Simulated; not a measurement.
# Single-point calculation of VN

VN (Fm-3m, 2 atoms in the cell), computed with DFT, PBE, PAW with the program's default frozen-core files, scalar-relativistic, no spin polarisation.

Its volume is 0.86 times that of the source entry. It belongs to a series of runs on one base structure; here: volume scaled by 0.86, to set the pressure.

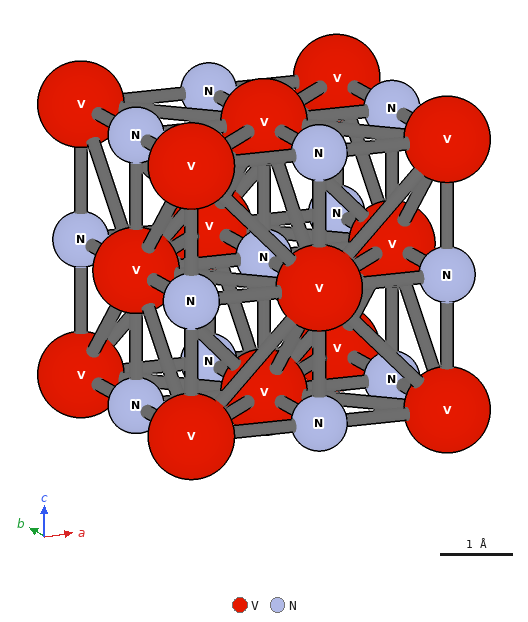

*The input geometry (ball-and-stick view of the cell 4 times as large as that of the calculation, set on its symmetry axes, seen slightly off an axis).*

Near neighbours in the crystal (not all of them lie inside the picture): V has 6 N at 1.96 Å and 12 V at 2.77 Å; N has 6 V at 1.96 Å.

### The input
```yaml
crystal:
  lattice:
    - [0.0, 1.9580850872, 1.9580850872]
    - [1.9580850872, 0.0, 1.9580850872]
    - [1.9580850872, 1.9580850872, 0.0]
  atoms:
    - { symbol: V, position: [0.0, 0.0, 0.0] }
    - { symbol: "N", position: [0.5, 0.5, 0.5] }
kpoints:
  mp_grid: { grid: [16, 16, 16] }
scf:
  occupations: { method: fermi_dirac, width: 0.1 }
hamiltonian:
  xc: pbe
  pseudopotentials: { kind: paw }
output:
  forces: true
  stress: true
  eigenvalues: true
```

Machine: 1 thread of Arm Neoverse V2, 24 GiB of memory available, shared host.

Launched with:
```bash
dft run input.yaml --threads 1 --pin off --max-ram 3584MiB --backend cpu --events-out ev --progress --plain --runs-dir out
```

### Output
```
Engine: dft, aarch64-unknown-linux-gnu
Pseudopotentials: kind: paw
Pseudopotential: V, paw, valence charge 13, recommended cutoff 420 eV (normal), V.paw
Pseudopotential: N, paw, valence charge 5, recommended cutoff 420 eV (normal), N.paw
Functional definition: PBE
  parameter kappa = 0.804
  parameter beta = 0.06672455060314922
  exchange = pbe_x(kappa = kappa, mu = beta*pi^2/3)
  correlation = pbe_c(beta = beta)
Crystal: 2 atoms, lattice volume = 15.015 Å³
Basis set: ecut = 420 eV, 283 PW (Γ), exchange–correlation on 40×40×40 points (8 copies of the dense FFT grid, shifted against one another)
Bands: 13, of which v1, the nominal top of the filled ones, is band 9 counted from 1 (8 counted from 0)
Symmetry: 48 space group operations
Space group: Fm-3m (ITA 225), of the structure as read, at distance tolerance 2.5e-5 Å
k-points: 145 of 4096
Non-local potential: V, projectors of the file, l = 0: 3, l = 1: 2, l = 2: 3, l = 3: 1
Non-local potential: N, projectors of the file, l = 0: 2, l = 1: 2, l = 2: 1
PAW form: soft (Blöchl's): semilocal exchange-correlation on the pseudo side does not see the compensation charge
PAW one-centre angular grid: V, 590 points (default); XC on 64 Gauss nodes
PAW one-centre angular grid: N, 110 points (default); XC on 64 Gauss nodes
Initial density: superposition of atomic densities (neutral atoms: chi_scale 0, normalization atom), corrected by the library's trained network
Initial wavefunctions: pseudopotential atomic-orbital guess
Functional: x = pbe(κ = 0.804, μ = 0.2195149727645171), c = pbe(β = 0.06672455060314922)
SCF iter   1: F=—  HF=-3297.944769 eV  |F-HF|=—  |Δ(HF+E_count)|=         —  Δρ=3.73e-3  dr2=1.29e-3  ethr=1.77e-3  ⟨swp⟩=4.6  Hψ=20349  notcnv=0
automatic band count: the SCF goes on with 17 bands, as 13 were too few: the levels above may hold too much charge
preconditioner: auto → none  [metal: Δε(μ)=0.009 eV  Ē_g=16.559 eV  σ=0.100 eV  W_gap=0.02  n_scr=8 (ndim 8)  ℏωp=30.3 eV  f_vac=0.000  D(μ)=1.28/eV (n_scr^D=14)  sad-step TF]
SCF iter   2: F=—  HF=-3297.944990 eV  |F-HF|=—  |Δ(HF+E_count)|=   2.21e-4  Δρ=2.45e-3  dr2=6.96e-4  ethr=7.17e-6  ⟨swp⟩=1.0  Hψ=3625  notcnv=0
SCF iter   3: F=—  HF=-3297.945091 eV  |F-HF|=—  |Δ(HF+E_count)|=   1.01e-4  Δρ=3.39e-4  dr2=1.36e-5  ethr=3.87e-6  ⟨swp⟩=1.2  Hψ=2423  notcnv=0
SCF iter   4: F=—  HF=-3297.945094 eV  |F-HF|=—  |Δ(HF+E_count)|=   3.19e-6  Δρ=8.94e-5  dr2=7.20e-7  ethr=7.56e-8  ⟨swp⟩=2.6  Hψ=3633  notcnv=0
iter 5 did not close the SCF: its close was put off for the readings that it lacked (scf_convergence_deferred on its scf_iter line)
SCF iter   5: F=-3297.945094 eV  HF=-3297.945094 eV  |F-HF|=2.27e-8  |Δ(HF+E_count)|=   3.34e-7  Δρ=2.16e-5  dr2=3.66e-8  ethr=4.00e-9  ⟨swp⟩=2.5  Hψ=3537  notcnv=0
SCF iter   6: F=-3297.945094 eV  HF=-3297.945094 eV  |F-HF|=1.20e-10  |Δ(HF+E_count)|=   6.42e-9  Δρ=1.48e-6  dr2=1.58e-10  ethr=2.03e-10  ⟨swp⟩=4.5  Hψ=9083  notcnv=0
SCF 1 converged in 6 iterations: F = -3297.945094 eV  dr2 = 1.58e-10
  greatest PAW one-centre occupation: 1.000 electrons in one spin orbital (limit 2), on the V atom at site 0 (counted from 0), in its partial waves of l = 0
SCF converged after 6 iterations
Free energy (F): -3297.945094 eV
Harris-Foulkes:  -3297.945094 eV  (|F-HF|=1.20e-10)
Internal energy: -3297.902239 eV  (E = F + TS)
E sigma→0 (E₀):  -3297.923666 eV
Entropy (-TS):   -0.042855 eV (-21.428 meV/atom)
Fermi energy:    22.019492 eV
--- Per-component energies (eV) ---
  E_band       = -47.117414
  E_kinetic    = 480.317528
  E_local      = -831.597556  (includes V_loc(G=0)·N_el)
  E_nonlocal   = -0.256256
  E_hartree    = 385.042142
  E_xc         = -194.517437
  E_vxc        = -247.290272  (∫ρ·V_xc dr)
  E_paw        = -1241.176026  (= ΣΔE_a)
  E_vpaw       = -218.375077  (= ΣTr[D̂ρ^β])
  E_aug_tail   = 0.000368  (compensation charges beyond the density's cutoff)
  E_ewald      = -1895.715001
  E_smearing   = -0.042855  (= −TS)
  E_closure    = 0.000000  (closes the sum)
  Σ components = -3297.945094   (vs F -3297.945094, Δ=0.00e0)
--- Forces (eV/Å), atoms counted from 1 ---
  atom   1  V     -0.00000000     0.00000000    -0.00000000
  atom   2  N      0.00000000    -0.00000000    -0.00000000
  max |Σ_I F_I| component: 4.67e-30 eV/Å
--- Stress (GPa, compression-positive) ---
       65.252231      -0.000000      -0.000000
       -0.000000      65.252231      -0.000000
        0.000000      -0.000000      65.252231
  P = ⅓ Tr σ = 65.2522 GPa (652.522 kbar)
--- Band table (eV; the first three rows and the last of 145) ---
  k-point 0: bands = ["-43.4323", "-16.9502", "-16.9502", "-16.9502", "2.8228", "19.4471", "19.4471", "19.4471", "20.0769", "20.0769", "20.0769", "21.4325", "21.4325", "29.8452", "36.3710", "43.7154", "43.7154"]
  k-point 1: bands = ["-43.4268", "-16.9852", "-16.9530", "-16.9530", "2.9238", "18.7218", "18.8525", "18.8525", "20.2526", "20.2526", "20.5752", "22.0038", "22.0038", "30.0450", "36.4300", "43.6159", "43.6159"]
  k-point 2: bands = ["-43.4112", "-17.0839", "-16.9610", "-16.9610", "3.2180", "17.5813", "17.9197", "17.9197", "20.5262", "20.5262", "21.1162", "23.1060", "23.1060", "30.5553", "36.4899", "43.2597", "43.2597"]
  k-point 144: bands = ["-43.2379", "-17.4580", "-17.4580", "-17.2539", "5.3562", "15.0071", "15.0071", "15.1072", "22.1805", "22.1805", "23.5924", "24.9974", "25.6015", "35.5607", "35.5607", "37.5024", "41.4303"]
```

### Key numbers

| quantity | value |
| --- | --- |
| outcome | converged |
| space group (tolerance 0.01 Å) | Fm-3m (225) |
| electrons treated | 18 |
| free energy | −3297.9451 eV |
| Fermi energy | 22.019 eV |
| pressure | 65.25 GPa |
| largest force (length of the vector) | under 0.001 eV/Å |
| wall time | 1.9 s |
| peak memory | 0.31 GiB |

The run has no spin polarisation, so a magnetic state may lie lower. The cell is under a pressure of 65 GPa at this level, so it is not at its equilibrium volume.
